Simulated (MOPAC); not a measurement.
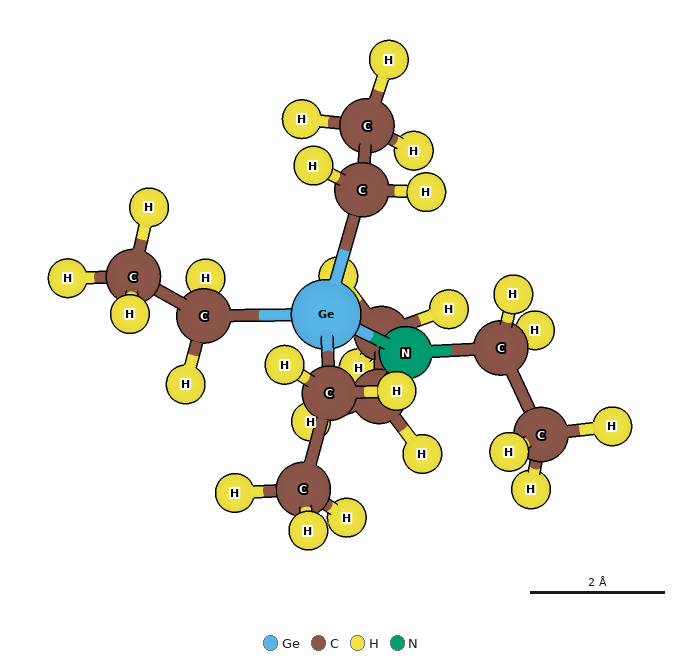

Figure 1. The structure as given in the input (ball-and-stick view, seen at a tilt). Sticks mark near contacts. Bond lengths as drawn: C–C 1.52 to 1.53 Å, C–Ge 2.01 to 2.03 Å, C–H 1.09 to 1.10 Å, C–N 1.44 to 1.45 Å and Ge–N 1.84 Å.

Run report: C10H25GeN, property calculation (part 1 of 2)

C10H25GeN (GeEt3(NEt2)), SMILES CC[N](CC)[Ge]([CH2]C)([CH2]C)[CH2]C, computed with PM6-D3, closed shell, dispersion D3, COSMO solvent toluene (MOPAC 23.2.5).

The geometry comes from this level: GFN2-xTB.

Input (mol.mop):
```
PM6-D3 1SCF PL LOCALIZE EPS=2.37 THREADS=1 AUX(PRECISION=6)


Ge  0.42110 1  0.49780 1  0.32040 1
C   0.44830 1  0.47470 1  2.34540 1
C  -0.94390 1  0.49760 1  2.95650 1
H   1.02150 1  1.33490 1  2.69070 1
H   0.98520 1 -0.41480 1  2.67650 1
H  -0.89530 1  0.44290 1  4.04380 1
H  -1.46640 1  1.41230 1  2.68430 1
H  -1.53030 1 -0.34570 1  2.59560 1
C   2.32620 1  0.46800 1 -0.33710 1
C   2.42470 1  0.40300 1 -1.85340 1
H   2.84740 1 -0.38160 1  0.10520 1
H   2.82590 1  1.36430 1  0.03140 1
H   3.46370 1  0.34960 1 -2.17640 1
H   1.90120 1 -0.47450 1 -2.22740 1
H   1.97140 1  1.28430 1 -2.30310 1
C  -0.55760 1  2.11870 1 -0.35170 1
C   0.14160 1  3.41330 1  0.03670 1
H  -1.57140 1  2.12220 1  0.04900 1
H  -0.64320 1  2.05780 1 -1.43620 1
H  -0.40840 1  4.27690 1 -0.33520 1
H   0.21740 1  3.49830 1  1.11880 1
H   1.14730 1  3.44600 1 -0.37660 1
N  -0.43180 1 -0.98190 1 -0.36410 1
C  -1.74220 1 -0.94100 1 -0.97200 1
C  -1.68210 1 -0.97620 1 -2.50090 1
C   0.13730 1 -2.30030 1 -0.20990 1
C  -0.39990 1 -3.06310 1  1.00380 1
H  -2.24050 1 -0.01980 1 -0.66290 1
H  -2.35040 1 -1.78080 1 -0.61710 1
H  -1.08560 1 -0.14260 1 -2.86400 1
H  -1.22610 1 -1.90010 1 -2.84750 1
H  -2.68320 1 -0.90540 1 -2.91940 1
H  -0.04850 1 -2.89170 1 -1.11400 1
H   1.21990 1 -2.19180 1 -0.10040 1
H  -0.19560 1 -2.50370 1  1.91330 1
H  -1.47440 1 -3.20940 1  0.92350 1
H   0.07670 1 -4.03810 1  1.07480 1
```

File mol.sdf:
```

     RDKit          3D

 37 36  0  0  0  0  0  0  0  0999 V2000
    0.4211    0.4978    0.3204 Ge  0  0  0  0  0  4  0  0  0  0  0  0
    0.4483    0.4747    2.3454 C   0  0  0  0  0  0  0  0  0  0  0  0
   -0.9439    0.4976    2.9565 C   0  0  0  0  0  0  0  0  0  0  0  0
    1.0215    1.3349    2.6907 H   0  0  0  0  0  0  0  0  0  0  0  0
    0.9852   -0.4148    2.6765 H   0  0  0  0  0  0  0  0  0  0  0  0
   -0.8953    0.4429    4.0438 H   0  0  0  0  0  0  0  0  0  0  0  0
   -1.4664    1.4123    2.6843 H   0  0  0  0  0  0  0  0  0  0  0  0
   -1.5303   -0.3457    2.5956 H   0  0  0  0  0  0  0  0  0  0  0  0
    2.3262    0.4680   -0.3371 C   0  0  0  0  0  0  0  0  0  0  0  0
    2.4247    0.4030   -1.8534 C   0  0  0  0  0  0  0  0  0  0  0  0
    2.8474   -0.3816    0.1052 H   0  0  0  0  0  0  0  0  0  0  0  0
    2.8259    1.3643    0.0314 H   0  0  0  0  0  0  0  0  0  0  0  0
    3.4637    0.3496   -2.1764 H   0  0  0  0  0  0  0  0  0  0  0  0
    1.9012   -0.4745   -2.2274 H   0  0  0  0  0  0  0  0  0  0  0  0
    1.9714    1.2843   -2.3031 H   0  0  0  0  0  0  0  0  0  0  0  0
   -0.5576    2.1187   -0.3517 C   0  0  0  0  0  0  0  0  0  0  0  0
    0.1416    3.4133    0.0367 C   0  0  0  0  0  0  0  0  0  0  0  0
   -1.5714    2.1222    0.0490 H   0  0  0  0  0  0  0  0  0  0  0  0
   -0.6432    2.0578   -1.4362 H   0  0  0  0  0  0  0  0  0  0  0  0
   -0.4084    4.2769   -0.3352 H   0  0  0  0  0  0  0  0  0  0  0  0
    0.2174    3.4983    1.1188 H   0  0  0  0  0  0  0  0  0  0  0  0
    1.1473    3.4460   -0.3766 H   0  0  0  0  0  0  0  0  0  0  0  0
   -0.4318   -0.9819   -0.3641 N   0  0  0  0  0  0  0  0  0  0  0  0
   -1.7422   -0.9410   -0.9720 C   0  0  0  0  0  0  0  0  0  0  0  0
   -1.6821   -0.9762   -2.5009 C   0  0  0  0  0  0  0  0  0  0  0  0
    0.1373   -2.3003   -0.2099 C   0  0  0  0  0  0  0  0  0  0  0  0
   -0.3999   -3.0631    1.0038 C   0  0  0  0  0  0  0  0  0  0  0  0
   -2.2405   -0.0198   -0.6629 H   0  0  0  0  0  0  0  0  0  0  0  0
   -2.3504   -1.7808   -0.6171 H   0  0  0  0  0  0  0  0  0  0  0  0
   -1.0856   -0.1426   -2.8640 H   0  0  0  0  0  0  0  0  0  0  0  0
   -1.2261   -1.9001   -2.8475 H   0  0  0  0  0  0  0  0  0  0  0  0
   -2.6832   -0.9054   -2.9194 H   0  0  0  0  0  0  0  0  0  0  0  0
   -0.0485   -2.8917   -1.1140 H   0  0  0  0  0  0  0  0  0  0  0  0
    1.2199   -2.1918   -0.1004 H   0  0  0  0  0  0  0  0  0  0  0  0
   -0.1956   -2.5037    1.9133 H   0  0  0  0  0  0  0  0  0  0  0  0
   -1.4744   -3.2094    0.9235 H   0  0  0  0  0  0  0  0  0  0  0  0
    0.0767   -4.0381    1.0748 H   0  0  0  0  0  0  0  0  0  0  0  0
  2  1  1  0
  3  2  1  0
  4  2  1  0
  5  2  1  0
  6  3  1  0
  7  3  1  0
  8  3  1  0
  9  1  1  0
 10  9  1  0
 11  9  1  0
 12  9  1  0
 13 10  1  0
 14 10  1  0
 15 10  1  0
 16  1  1  0
 17 16  1  0
 18 16  1  0
 19 16  1  0
 20 17  1  0
 21 17  1  0
 22 17  1  0
 23  1  1  0
 24 23  1  0
 25 24  1  0
 26 23  1  0
 27 26  1  0
 28 24  1  0
 29 24  1  0
 30 25  1  0
 31 25  1  0
 32 25  1  0
 33 26  1  0
 34 26  1  0
 35 27  1  0
 36 27  1  0
 37 27  1  0
M  END
$$$$
```

Command:
```bash
obabel mol.sdf -omop -xk "PM6-D3 1SCF PL LOCALIZE EPS=2.37 THREADS=1 AUX(PRECISION=6)" -O mol.mop
mopac mol.mop
```

The program's output:
```
MOPAC v23.2.5
PM6-D3 CALCULATION RESULTS

 *  PM6-D3     - CORRECT DISPERSION USING D3 METHOD
 *  EPS=2.37   - USE COSMO IMPLICIT SOLVATION MODEL
 *  1SCF       - DO 1 SCF AND THEN STOP
 *  THREADS=1  - MULTI-THREADING NOT USED
 *  AUX        - OUTPUT AUXILIARY INFORMATION
 *  LOCALIZE   - LOCALIZED ORBITALS TO BE PRINTED
 *  PL         - MONITOR CONVERGENCE IN DENSITY MATRIX
PM6-D3 1SCF PL LOCALIZE EPS=2.37 THREADS=1 AUX(PRECISION=6)

   ATOM   CHEMICAL          X               Y               Z
  NUMBER   SYMBOL      (ANGSTROMS)     (ANGSTROMS)     (ANGSTROMS)

     1      Ge          0.42110000  *   0.49780000  *   0.32040000  *
     2       C          0.44830000  *   0.47470000  *   2.34540000  *
     3       C         -0.94390000  *   0.49760000  *   2.95650000  *
     4       H          1.02150000  *   1.33490000  *   2.69070000  *
     5       H          0.98520000  *  -0.41480000  *   2.67650000  *
     6       H         -0.89530000  *   0.44290000  *   4.04380000  *
     7       H         -1.46640000  *   1.41230000  *   2.68430000  *
     8       H         -1.53030000  *  -0.34570000  *   2.59560000  *
     9       C          2.32620000  *   0.46800000  *  -0.33710000  *
    10       C          2.42470000  *   0.40300000  *  -1.85340000  *
    11       H          2.84740000  *  -0.38160000  *   0.10520000  *
    12       H          2.82590000  *   1.36430000  *   0.03140000  *
    13       H          3.46370000  *   0.34960000  *  -2.17640000  *
    14       H          1.90120000  *  -0.47450000  *  -2.22740000  *
    15       H          1.97140000  *   1.28430000  *  -2.30310000  *
    16       C         -0.55760000  *   2.11870000  *  -0.35170000  *
    17       C          0.14160000  *   3.41330000  *   0.03670000  *
    18       H         -1.57140000  *   2.12220000  *   0.04900000  *
    19       H         -0.64320000  *   2.05780000  *  -1.43620000  *
    20       H         -0.40840000  *   4.27690000  *  -0.33520000  *
    21       H          0.21740000  *   3.49830000  *   1.11880000  *
    22       H          1.14730000  *   3.44600000  *  -0.37660000  *
    23       N         -0.43180000  *  -0.98190000  *  -0.36410000  *
    24       C         -1.74220000  *  -0.94100000  *  -0.97200000  *
    25       C         -1.68210000  *  -0.97620000  *  -2.50090000  *
    26       C          0.13730000  *  -2.30030000  *  -0.20990000  *
    27       C         -0.39990000  *  -3.06310000  *   1.00380000  *
    28       H         -2.24050000  *  -0.01980000  *  -0.66290000  *
    29       H         -2.35040000  *  -1.78080000  *  -0.61710000  *
    30       H         -1.08560000  *  -0.14260000  *  -2.86400000  *
    31       H         -1.22610000  *  -1.90010000  *  -2.84750000  *
    32       H         -2.68320000  *  -0.90540000  *  -2.91940000  *
    33       H         -0.04850000  *  -2.89170000  *  -1.11400000  *
    34       H          1.21990000  *  -2.19180000  *  -0.10040000  *
    35       H         -0.19560000  *  -2.50370000  *   1.91330000  *
    36       H         -1.47440000  *  -3.20940000  *   0.92350000  *
    37       H          0.07670000  *  -4.03810000  *   1.07480000  *

          CARTESIAN COORDINATES

    NO.       ATOM           X           Y           Z

     1        Ge          0.4211      0.4978      0.3204
     2         C          0.4483      0.4747      2.3454
     3         C         -0.9439      0.4976      2.9565
     4         H          1.0215      1.3349      2.6907
     5         H          0.9852     -0.4148      2.6765
     6         H         -0.8953      0.4429      4.0438
     7         H         -1.4664      1.4123      2.6843
     8         H         -1.5303     -0.3457      2.5956
     9         C          2.3262      0.4680     -0.3371
    10         C          2.4247      0.4030     -1.8534
    11         H          2.8474     -0.3816      0.1052
    12         H          2.8259      1.3643      0.0314
    13         H          3.4637      0.3496     -2.1764
    14         H          1.9012     -0.4745     -2.2274
    15         H          1.9714      1.2843     -2.3031
    16         C         -0.5576      2.1187     -0.3517
    17         C          0.1416      3.4133      0.0367
    18         H         -1.5714      2.1222      0.0490
    19         H         -0.6432      2.0578     -1.4362
    20         H         -0.4084      4.2769     -0.3352
    21         H          0.2174      3.4983      1.1188
    22         H          1.1473      3.4460     -0.3766
    23         N         -0.4318     -0.9819     -0.3641
    24         C         -1.7422     -0.9410     -0.9720
    25         C         -1.6821     -0.9762     -2.5009
    26         C          0.1373     -2.3003     -0.2099
    27         C         -0.3999     -3.0631      1.0038
    28         H         -2.2405     -0.0198     -0.6629
    29         H         -2.3504     -1.7808     -0.6171
    30         H         -1.0856     -0.1426     -2.8640
    31         H         -1.2261     -1.9001     -2.8475
    32         H         -2.6832     -0.9054     -2.9194
    33         H         -0.0485     -2.8917     -1.1140
    34         H          1.2199     -2.1918     -0.1004
    35         H         -0.1956     -2.5037      1.9133
    36         H         -1.4744     -3.2094      0.9235
    37         H          0.0767     -4.0381      1.0748

           Empirical Formula: C10 H25 N Ge  =    37 atoms

      MOLECULAR POINT GROUP   :   C1

      RHF CALCULATION, NO. OF DOUBLY OCCUPIED LEVELS = 37

 ITERATION   1 PLS= 0.100E+01 0.000E+00 ENERGY    13545.592253 DELTAE    0.0000000
 ITERATION   2 PLS= 0.106E+01 0.000E+00 ENERGY       -1.788187 DELTAE    0.0000000
 ITERATION   3 PLS= 0.531E-01 0.000E+00 ENERGY      -32.357614 DELTAE  -30.5694270
 ITERATION   4 PLS= 0.329E-01 0.000E+00 ENERGY      -63.978352 DELTAE  -31.6207382
 ITERATION   5 PLS= 0.153E-01 0.000E+00 ENERGY      -52.703620 DELTAE   11.2747325
 ITERATION   6 PLS= 0.631E-02 0.000E+00 ENERGY      -52.859845 DELTAE   -0.1562250
 ITERATION   7 PLS= 0.371E-02 0.000E+00 ENERGY      -52.997711 DELTAE   -0.1378664
 ITERATION   8 PLS= 0.114E-02 0.000E+00 ENERGY      -52.914663 DELTAE    0.0830477
 ITERATION   9 PLS= 0.440E-03 0.000E+00 ENERGY      -52.915431 DELTAE   -0.0007679
 ITERATION  10 PLS= 0.260E-03 0.000E+00 ENERGY      -52.915912 DELTAE   -0.0004812
 ITERATION  11 PLS= 0.948E-04 0.000E+00 ENERGY      -52.915652 DELTAE    0.0002601
 ITERATION   1 PLS= 0.513E-04 0.000E+00 ENERGY      -53.610527 DELTAE -153.6105268
 ITERATION   2 PLS= 0.138E-02 0.000E+00 ENERGY      -53.618272 DELTAE   -0.0077450
 ITERATION   3 PLS= 0.606E-03 0.000E+00 ENERGY      -53.619665 DELTAE   -0.0013932
 ITERATION   4 PLS= 0.307E-03 0.000E+00 ENERGY      -53.620508 DELTAE   -0.0008427
 ITERATION   5 PLS= 0.545E-04 0.000E+00 ENERGY      -53.620129 DELTAE    0.0003790

 -------------------------------------------------------------------------------
 PM6-D3 1SCF PL LOCALIZE EPS=2.37 THREADS=1 AUX(PRECISION=6)

     1SCF WAS SPECIFIED, SO BFGS WAS NOT USED
     SCF FIELD WAS ACHIEVED

                              PM6-D3 CALCULATION

          FINAL HEAT OF FORMATION =        -53.62013 KCAL/MOL =    -224.34663 KJ/MOL
          VAN DER WAALS AREA      =        247.85 SQUARE ANGSTROMS

          DIELECTRIC ENERGY       =         -0.03097 EV
          COSMO AREA              =        247.85 SQUARE ANGSTROMS
          COSMO VOLUME            =        299.71 CUBIC ANGSTROMS

          IONIZATION POTENTIAL    =          7.681661 EV
          HOMO LUMO ENERGIES (EV) =         -7.682  1.413
          NO. OF FILLED LEVELS    =         37
          MOLECULAR WEIGHT        =        231.9042         POINT GROUP:  C1

          MOLECULAR DIMENSIONS (Angstroms)

            Atom       Atom       Distance
            H    37    H    20     8.44764
            H     6    H    13     7.56412
            H     4    H    32     6.50576

          SCF CALCULATIONS        =          2

          WALL-CLOCK TIME         =      0.047 SECONDS
          COMPUTATION TIME        =      0.047 SECONDS

   ATOM   CHEMICAL          X               Y               Z
  NUMBER   SYMBOL      (ANGSTROMS)     (ANGSTROMS)     (ANGSTROMS)
```
